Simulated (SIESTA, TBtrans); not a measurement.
# 9 atomic layers of GaSb(001), Sb-terminated, between W(100) leads (relaxed at zero bias, lead layers held): electron transport, part 2 of 3

Aim: how much does the transmission of 9 atomic layers of GaSb(001), Sb-terminated, between W(100) leads (relaxed at zero bias, lead layers held) hang on the level of theory, and what does each level cost? The current runs along the third cell vector; the first and last atoms are layers of the leads.

SIESTA 5.4.2 and TBtrans 5.4.2; PBE, numerical atomic orbitals (DZP), PseudoDojo norm-conserving files converted to PSML; other levels are named step by step (the session's first sound run).

So far. Step 2 (Relaxing the channel): The path lists 9 of the run's 10 geometries; the energy of the last one is missing from the table. From the first geometry to the last the energy changes by -1.06 eV. Step 3 (One principal layer of the lead): SIESTA lists orbital radii in bohr. The longest on the lead's atoms, 6.68 bohr, is 3.54 Å, so two such orbitals overlap up to 7.07 Å; the nearest atoms of layers two apart are 8.26 Å apart.

## Step 4: The junction at zero bias, case PBE, DZP, periodic

This step: PBE, numerical atomic orbitals (DZP), PseudoDojo norm-conserving files converted to PSML; periodic run of the junction (SIESTA 5.4.2).

System of this step: 9 atomic layers of GaSb(001), Sb-terminated, between W(100) leads as built, then relaxed. The cell holds 35 atoms: 26 W, 5 Sb and 4 Ga. Cell: a = 4.497 Å, b = 4.497 Å, c = 35.507 Å, α = 90.0°, β = 90.0°, γ = 90.0°. Regions: left electrode layer, 8 atoms (8 W); scattering region, 19 atoms (10 W, 5 Sb and 4 Ga); right electrode layer, 8 atoms (8 W). The structure's axis is c.

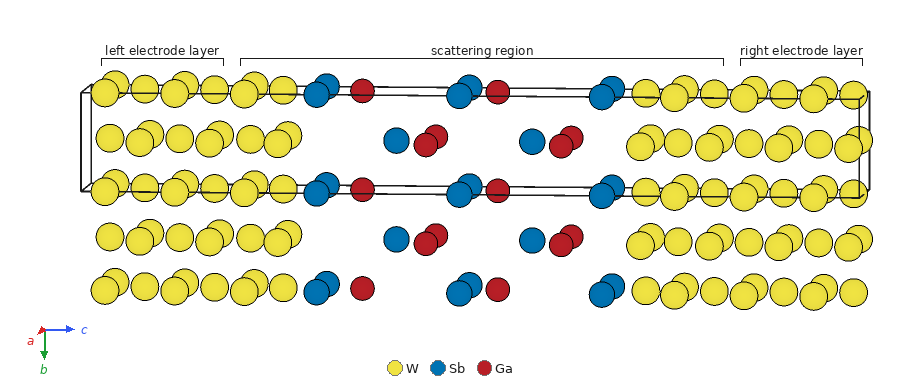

The cell of this step (tungsten yellow, antimony blue, gallium red). 1×2×1 cells are drawn. Some periodic images of atoms are drawn too.

The junction runs as a periodic cell, and its Hamiltonian is saved for the transmission.

Contents of DEV.fdf:

```
SystemLabel DEV
NumberOfAtoms 35
NumberOfSpecies 3
%block ChemicalSpeciesLabel
  1 74 W
  2 51 Sb
  3 31 Ga
%endblock ChemicalSpeciesLabel
LatticeConstant 1.0 Ang
%block LatticeVectors
  4.497199 0.000000 0.000000
  0.000000 4.497199 0.000000
  0.000000 0.000000 35.506821
%endblock LatticeVectors
AtomicCoordinatesFormat Ang
%block AtomicCoordinatesAndAtomicSpecies
  0.000000 0.000000 0.795000 1
  2.248600 2.248600 0.795000 1
  2.248600 0.000000 2.385000 1
  0.000000 2.248600 2.385000 1
  0.000000 0.000000 3.975000 1
  2.248600 2.248600 3.975000 1
  2.248600 0.000000 5.565000 1
  0.000000 2.248600 5.565000 1
  0.000000 0.000000 7.150334 1
  2.248600 2.248600 7.206367 1
  2.248600 -0.000000 8.696784 1
  -0.000000 2.248600 8.678786 1
  0.000001 0.000001 10.447663 2
  2.248600 0.000000 12.310784 3
  2.248600 2.248600 13.861249 2
  0.000000 2.248600 15.431825 3
  0.000000 0.000001 16.958308 2
  2.248600 -0.000000 18.484394 3
  2.248600 2.248600 20.054765 2
  -0.000000 2.248599 21.603710 3
  0.000014 0.000003 23.460903 2
  2.248608 0.000018 25.238483 1
  0.000014 2.248607 25.220577 1
  0.000042 -0.000018 26.769082 1
  2.248595 2.248615 26.710293 1
  2.248591 -0.000002 28.361157 1
  0.000017 2.248611 28.363166 1
  0.000000 0.000000 29.941821 1
  2.248600 2.248600 29.941821 1
  2.248600 0.000000 31.531821 1
  0.000000 2.248600 31.531821 1
  0.000000 0.000000 33.121821 1
  2.248600 2.248600 33.121821 1
  2.248600 0.000000 34.711821 1
  0.000000 2.248600 34.711821 1
%endblock AtomicCoordinatesAndAtomicSpecies
XC.Functional GGA
XC.Authors PBE
PAO.BasisSize DZP
PAO.EnergyShift 0.01 Ry
PAO.SplitNorm 0.15
Mesh.Cutoff 300 Ry
ElectronicTemperature 300 K
Spin non-polarized
MaxSCFIterations 200
SCF.MustConverge true
SCF.DM.Tolerance 0.0001
SCF.H.Tolerance 0.001 eV
SCF.Mixer.Method Pulay
SCF.Mixer.Weight 0.05
SCF.Mixer.History 10
WriteMullikenPop 1
%block kgrid.MonkhorstPack
  6 0 0 0.0
  0 6 0 0.0
  0 0 2 0.0
%endblock kgrid.MonkhorstPack
%block TS.Elecs
  Left
  Right
%endblock TS.Elecs
%block TS.Elec.Left
  HS ELEC.TSHS
  DM-init bulk
  chemical-potential Left
  semi-inf-direction -A3
  electrode-position 1
  bulk true
  Eta 0.0001 eV
  Out-of-core true
  tbt.Out-of-core false
%endblock TS.Elec.Left
%block TS.Elec.Right
  HS ELEC.TSHS
  DM-init bulk
  chemical-potential Right
  semi-inf-direction +A3
  electrode-position end -1
  bulk true
  Eta 0.0001 eV
  Out-of-core true
  tbt.Out-of-core false
%endblock TS.Elec.Right
%block TS.ChemPots
  Left
  Right
%endblock TS.ChemPots
%block TS.ChemPot.Left
  mu V/2
  contour.eq
    begin
      C-Left
      T-Left
    end
%endblock TS.ChemPot.Left
%block TS.Contour.C-Left
  part circle
  from -100.0 eV + V/2 to -10 kT + V/2
  points 40
  method g-legendre
%endblock TS.Contour.C-Left
%block TS.Contour.T-Left
  part tail
  from prev to inf
  points 10
  method g-fermi
%endblock TS.Contour.T-Left
%block TS.ChemPot.Right
  mu -V/2
  contour.eq
    begin
      C-Right
      T-Right
    end
%endblock TS.ChemPot.Right
%block TS.Contour.C-Right
  part circle
  from -100.0 eV - V/2 to -10 kT - V/2
  points 40
  method g-legendre
%endblock TS.Contour.C-Right
%block TS.Contour.T-Right
  part tail
  from prev to inf
  points 10
  method g-fermi
%endblock TS.Contour.T-Right
TS.Elecs.Neglect.Principal true
TS.Contours.Eq.Pole 2.5 eV
%block TS.Contours.nEq
  neq
%endblock TS.Contours.nEq
%block TS.Contour.nEq.neq
  part line
  from -|V|/2 - 5 kT to |V|/2 + 5 kT
  delta 0.02 eV
  method mid-rule
%endblock TS.Contour.nEq.neq
Diag.ParallelOverK true
SaveElectrostaticPotential true
DM.UseSaveDM true
SolutionMethod diagon
TS.HS.Save true
```

Launch:

```
$ OMP_NUM_THREADS=1 mpirun -n 4 siesta DEV.fdf > periodic.scf0.out
```

The program printed:

```text
[set-up: chosen lines alone; mixer, timer, moment and ruler lines and repeats of a warning are left out throughout]
                           *  WELCOME TO SIESTA  *
reinit: Reading from file DEV.fdf
reinit: System Label: DEV
Semicore shell(s) with  8 electrons included in the valence for W
Semicore shell(s) with 10 electrons included in the valence for Sb
Semicore shell(s) with 10 electrons included in the valence for Ga
# WARNING: This information might be incomplete!
siesta: System type = bulk
initatomlists: Number of atoms, orbitals, and projectors:     35   656   994
redata: Spin configuration                          = none
redata: Mesh Cutoff                                 =   300.0000 Ry
redata: Max. number of SCF Iter                     =      200
Total number of electrons:   491.000000
siesta: k-grid: Number of k-points = 46
Attempting to read DM from file... Failed...
InitMesh: MESH = 48 x 48 x 384 = 884736
InitMesh: Mesh cutoff (required, used) =   300.000   314.848 Ry
[...]
iscf     Eharris(eV)        E_KS(eV)     FreeEng(eV)     dDmax    Ef(eV) dHmax(eV)
   scf:    1   -73935.520916   -74210.634242   -74210.656085  1.339534 -2.396814 59.252764
   scf:    2   -65547.043436   -71700.782944   -71700.850795  0.635515 -2.998325314.182993
   scf:    3   -73676.581916   -74281.061056   -74281.089981  0.691872 -2.651020 41.518230
   scf:    4   -74324.921345   -74308.418801   -74308.454339  0.059755 -2.657973 21.257905
   scf:    5   -74311.634836   -74310.500882   -74310.537095  0.017294 -2.667967 19.293984
   scf:    6   -74259.469063   -74305.962812   -74306.007281  0.140252 -2.924939 25.767866
   scf:    7   -74312.532829   -74323.795070   -74323.839647  0.120766 -3.049331  9.620315
   scf:    8   -74283.939356   -74315.732860   -74315.776666  0.102375 -3.162754 20.942918
   scf:    9   -74323.227035   -74327.795719   -74327.845142  0.087426 -3.255858  4.846421
   scf:   10   -74304.615346   -74319.151687   -74319.197620  0.028487 -3.284522 19.449068
   scf:   11   -74323.173585   -74328.057426   -74328.108287  0.047463 -3.301355  4.087953
   scf:   12   -74328.324349   -74328.517453   -74328.568529  0.013000 -3.309579  0.648358
   scf:   13   -74328.546867   -74328.537831   -74328.588908  0.003767 -3.308060  0.369313
   scf:   14   -74328.538668   -74328.542623   -74328.593846  0.002164 -3.309262  0.228165
   scf:   15   -74328.541430   -74328.544183   -74328.595385  0.001725 -3.309742  0.172394
   scf:   16   -74328.546112   -74328.545714   -74328.596959  0.001038 -3.309645  0.087813
   scf:   17   -74328.546645   -74328.546216   -74328.597465  0.000735 -3.309519  0.064760
   scf:   18   -74328.546601   -74328.546603   -74328.597914  0.002198 -3.310912  0.085672
   scf:   19   -74328.547020   -74328.546932   -74328.598217  0.000610 -3.310341  0.017331
   scf:   20   -74328.546956   -74328.546962   -74328.598258  0.000361 -3.310038  0.024482
   scf:   21   -74328.547017   -74328.546998   -74328.598290  0.000210 -3.309982  0.009219
   scf:   22   -74328.547022   -74328.547011   -74328.598303  0.000177 -3.309748  0.004886
   scf:   23   -74328.547017   -74328.547014   -74328.598308  0.000130 -3.309729  0.003796
   scf:   24   -74328.547017   -74328.547016   -74328.598310  0.000068 -3.309766  0.002147
   scf:   25   -74328.547017   -74328.547017   -74328.598311  0.000054 -3.309796  0.001937
   scf:   26   -74328.547018   -74328.547017   -74328.598312  0.000094 -3.309861  0.001407
   scf:   27   -74328.547018   -74328.547018   -74328.598313  0.000048 -3.309881  0.000820
SCF Convergence by DM+H criterion
max |DM_out - DM_in|         :     0.0000479237
max |H_out - H_in|      (eV) :     0.0008203232
SCF cycle converged after 27 iterations
[...]
siesta: E_KS(eV) =           -74328.5470
[...]
Max    0.347161    constrained
[...]
siesta: Final energy (eV):
siesta:  Band Struct. =  -14187.427348
siesta:       Kinetic =   28369.538477
siesta:       Hartree =   90586.105007
siesta:         Edftu =       0.000000
siesta:       Eso     =       0.000000
siesta:    Ext. field =       0.000000
siesta:         Exch. =  -15989.074157
siesta:         Corr. =   -1087.071906
siesta:     Bulk bias =       0.000000
siesta:   Exch.-corr. =  -17076.146062
siesta:  Ion-electron = -212326.513872
siesta:       Ion-ion =   36118.469432
siesta:       Ekinion =       0.000000
siesta: D3 dispersion =       0.000000
siesta:         Total =  -74328.547018
siesta:         Fermi =      -3.309881
[...]
WARNING: BASIS_ENTHALPY and BASIS_HARRIS_ENTHALPY files are deprecated. They will be removed in future releases.
[...]
Job completed
Job completed
```

Run time: 8.6 min. Hardware: 4 MPI ranks of Arm Neoverse V1, shared host; peak memory 1.7 GiB.

This step gave:

```
free energy  : -74328.5983 eV
Fermi energy : -3.310 eV
orbitals     : 656
lead step    : 0.05294 eV
```

This run is periodic; the leads' self-energies come in only at the next step. Counted from each run's Fermi level, the end layer's on-site energies lie 0.053 eV from those of the bulk electrode, a step that scatters a little. The largest force on an atom between the electrode layers is 0.35 eV/Å.

## Step 5: Transmission at zero bias, case PBE, DZP, periodic

This step: PBE, numerical atomic orbitals (DZP), PseudoDojo norm-conserving files converted to PSML; Hamiltonian of the periodic cell between leads' self-energies (TBtrans 5.4.2).

T(E) comes from the Green function of the saved Hamiltonian with both leads attached, energy by energy.

Contents of TBT.fdf:

```
TS.Voltage 0 eV
TBT.HS DEV.TSHS
%block TBT.k
  12 0 0 0.0
  0 12 0 0.0
  0 0 1 0.0
%endblock TBT.k
%block TBT.Contour.line
  from -1.02 eV to 1.02 eV
  delta 0.04 eV
  method mid-rule
%endblock TBT.Contour.line
TBT.T.Bulk true
TBT.DOS.Gf true
TBT.T.Eig 0
TBT.Elecs.Eta 0.0001 eV
%include DEV.fdf
```

Launch:

```
$ OMP_NUM_THREADS=1 mpirun -n 4 tbtrans TBT.fdf > periodic.tbt0.out
```

The program printed:

```text
[set-up: chosen lines alone; mixer, timer, moment and ruler lines and repeats of a warning are left out throughout]
                           *  WELCOME TO TBtrans  *
reinit: Reading from file TBT.fdf
reinit: System Label: DEV
tbt: Number of transport k-points = 74
tbt: Electronic temperature (reference)             =  300.0000 K
tbt: No applied bias
tbt:           >> Electrodes <<
tbt: >> Left
tbt:   Chemical shift                               =    0.000000 eV
tbt:   Electronic temperature                       =  300.000000 K
tbt:   Electrode self-energy imaginary Eta          =  0.1000E-03 eV
tbt: >> Right
tbt:   Chemical shift                               =    0.000000 eV
tbt:   Electronic temperature                       =  300.000000 K
tbt:   Electrode self-energy imaginary Eta          =  0.1000E-03 eV
ts:              >> TBtrans contour <<
 Left principal cell is perfect!
 Right principal cell is perfect!
Region (19): [A]-device
  [ 9 -- 27 ]
  [ 1 -- 8 ]
  [ 9 -- 14 ]
  [ 28 -- 35 ]
  [ 21 -- 27 ]
Region (4): [TRI] device region
tbt: [memory] sum of electrode and sparse: 21.047 MB
tbt: Estimated file size of DEV.TBT.nc: 9.497 MB
[...]
Currents (ensure entire Fermi function window):
Left -> Right, V [V] / I [A]:  0.00000     V /  0.00000     A
Left -> Right, V [V] / P [W]:  0.00000     V /  0.00000     W
```

Wall time 7.1 min (4 MPI ranks); peak memory 0.27 GiB.

This step gave:

| Quantity | Value |
| --- | --- |
| transmission at the Fermi level | 0.1682 |
| open channels of the lead | 2.568 |
| conductance | 0.1720 G₀ |
| conductance per area | 6.59e13 S/m² |

One spin. Table of transmission by energy, zero at the Fermi level:

```csv
energy (eV),transmission
-1.000,0.110
-0.880,0.0964
-0.760,0.0363
-0.640,0.0409
-0.520,0.115
-0.480,0.178
-0.400,0.110
-0.280,0.179
-0.160,0.217
-0.120,0.251
-0.040,0.195
0.000,0.168
0.040,0.142
0.160,0.133
0.280,0.181
0.400,0.182
0.520,0.198
0.640,0.233
0.760,0.245
0.880,0.285
1.000,0.356
```

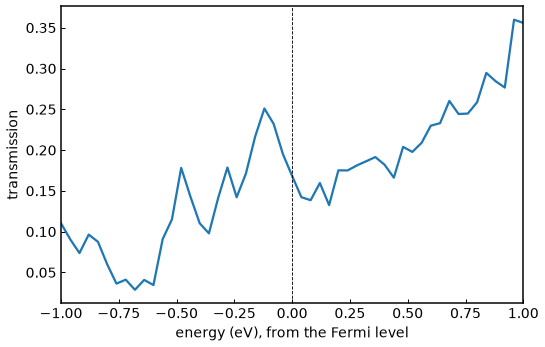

Transmission against energy.

At the mean Fermi level; k in fractions of b1, b2. Transmission by k, the first 40 of 74 rows:

```csv
k1,k2,weight,t
-0.4167,0,0.01389,0.06709
-0.3333,0,0.01389,0.3097
-0.25,0,0.01389,0.9578
-0.1667,0,0.01389,0.482
-0.08333,0,0.01389,0.7042
0,0,0.006944,0.01521
0.5,0,0.006944,4.78e-7
-0.4167,0.08333,0.01389,0.04658
-0.3333,0.08333,0.01389,0.4454
-0.25,0.08333,0.01389,0.4478
-0.1667,0.08333,0.01389,0.1676
-0.08333,0.08333,0.01389,1.006
0,0.08333,0.01389,0.7054
0.08333,0.08333,0.01389,1.006
0.1667,0.08333,0.01389,0.1676
0.25,0.08333,0.01389,0.4478
0.3333,0.08333,0.01389,0.4454
0.4167,0.08333,0.01389,0.04658
0.5,0.08333,0.01389,5.88e-8
-0.4167,0.1667,0.01389,0.005515
-0.3333,0.1667,0.01389,0.006584
-0.25,0.1667,0.01389,0.01564
-0.1667,0.1667,0.01389,0.01052
-0.08333,0.1667,0.01389,0.1658
0,0.1667,0.01389,0.456
0.08333,0.1667,0.01389,0.1658
0.1667,0.1667,0.01389,0.01052
0.25,0.1667,0.01389,0.01564
0.3333,0.1667,0.01389,0.006584
0.4167,0.1667,0.01389,0.005515
0.5,0.1667,0.01389,1.45e-9
-0.4167,0.25,0.01389,0.002204
-0.3333,0.25,0.01389,0.001116
-0.25,0.25,0.01389,5.80e-6
-0.1667,0.25,0.01389,0.01453
-0.08333,0.25,0.01389,0.5273
0,0.25,0.01389,0.965
0.08333,0.25,0.01389,0.5273
0.1667,0.25,0.01389,0.01453
0.25,0.25,0.01389,5.80e-6
```

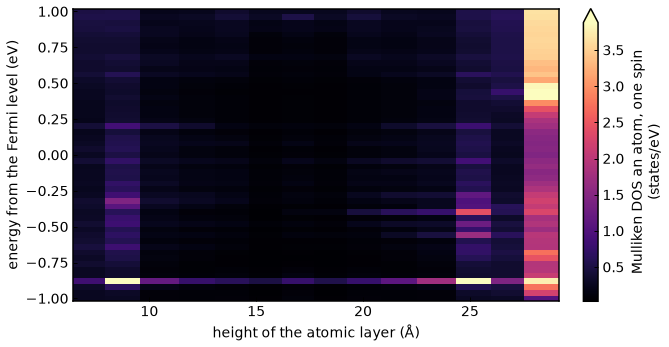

Mulliken DOS an atom, one spin over height of the atomic layer and energy from the Fermi level.

One spin. Table of open channels of the lead by energy, zero at the Fermi level:

```csv
energy (eV),open channels of the lead
-1.000,2.68
-0.920,2.73
-0.800,2.54
-0.720,2.49
-0.600,2.43
-0.520,2.49
-0.400,2.29
-0.320,2.24
-0.200,2.32
-0.120,2.32
0.000,2.57
0.120,2.68
0.200,2.87
0.320,3.21
0.400,3.37
0.480,3.62
0.600,3.73
0.720,4.22
0.800,4.44
0.880,4.61
1.000,4.69
```

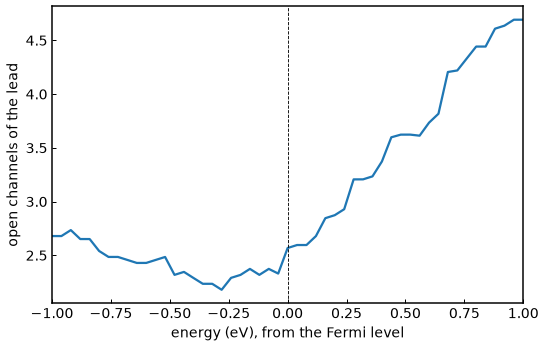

Open channels of the lead against energy.

One spin; device region. The density of states, device by energy, zero at the Fermi level; read off at these points:

```csv
energy (eV),"density of states, device (states/eV)"
-1.000,4.98
-0.880,41.0
-0.760,7.58
-0.640,9.78
-0.560,12.3
-0.520,8.39
-0.400,14.9
-0.280,11.4
-0.160,7.69
-0.040,9.96
0.000,7.02
0.040,7.60
0.160,6.98
0.200,10.8
0.280,7.56
0.400,12.0
0.440,17.5
0.520,10.5
0.640,11.6
0.760,11.6
0.880,13.1
1.000,14.0
```

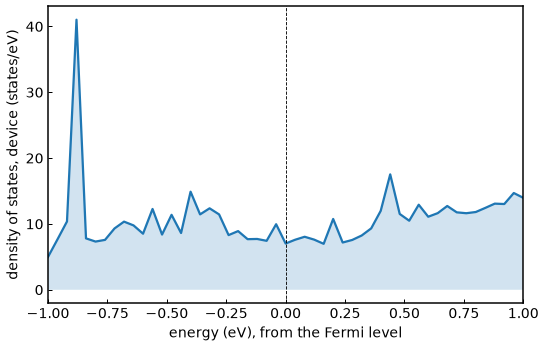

Density of states, device, plotted against energy.

The conductance is 0.172 G0. The layers next to the electrodes carry up to 5.7 times the density of states of their neighbours, as a mean over the energy window, which a clean join to the bulk electrodes would not give, so these densities of states aren't the junction's own. In two junctions of this kind that were run again with their own Hamiltonian in the electrode layers, the excess vanished and the conductance moved by 4 and 5 % (one of them with a smaller broadening too); single k-points can move more. By hand: With G0 = 2e²/h = 77.48 µS, G = 0.172 × 77.48 µS = 13.3 µS, a resistance of 75.0 kΩ a cell. Per area that is a resistance of 0.0152 Ω µm², or 14.1 fΩ m² once the contact resistance of the lead's 2.506 channels (thermal mean) is taken off.

[end of part 2 of 3]

[Logs are printed without paths, hosts, clocks, repeated set-up lines and the standing remarks that a program may print on its own settings, such as how far it seeks lower states.]

[Hosts, paths, dates, database ids (printed as entryN), source tags and the programs' standing remarks are cut or masked in the printed files.]

[The hand estimate by Mott's formula is printed only where it lies within 25 % of the full integral.]
